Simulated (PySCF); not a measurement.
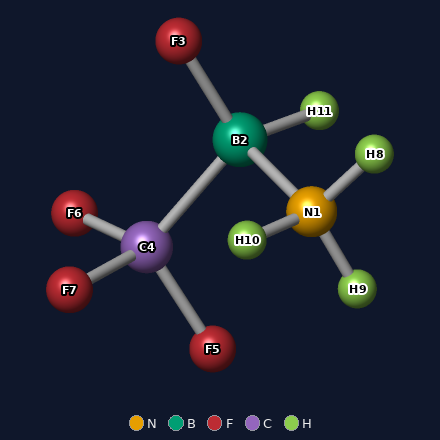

CH₄BF₄N, SMILES [NH3+][B@H-](F)C(F)(F)F. Vertical core-electron binding energies by ΔSCF (SCAN, pcX-2 on the ionised atom, pcseg-1 elsewhere, spin-free X2C; PySCF, at a PBE0-D3(BJ)/def2-SVP geometry (no frequency check)), gas phase, against the vacuum level. One atom of each kind was ionised; within a panel, areas follow the number of like atoms, each panel is scaled alone, Gaussians of 0.4 eV full width. Only the regions named are shown.

**Predict the F 1s, C 1s and B 1s photoelectron lines.**

```tsv
level	atoms	binding energy (eV)
F 1s	F5, F6, F7	693.3
F 1s	F3	691.8
C 1s	C4	296.9
B 1s	B2	196.9
```

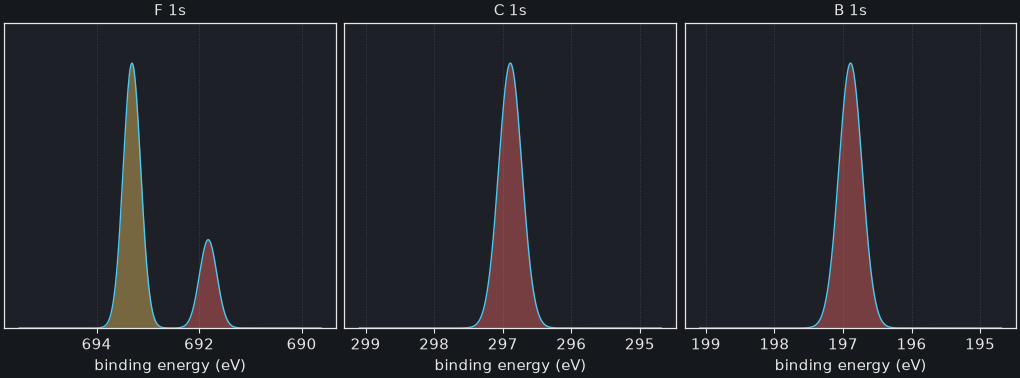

Cost: the PySCF run behind this (11 atoms in its input) took 29 s (wall time) on one thread of Arm Neoverse V1, with a peak memory of 0.54 GiB. The host was shared with other jobs, which can slow a run.
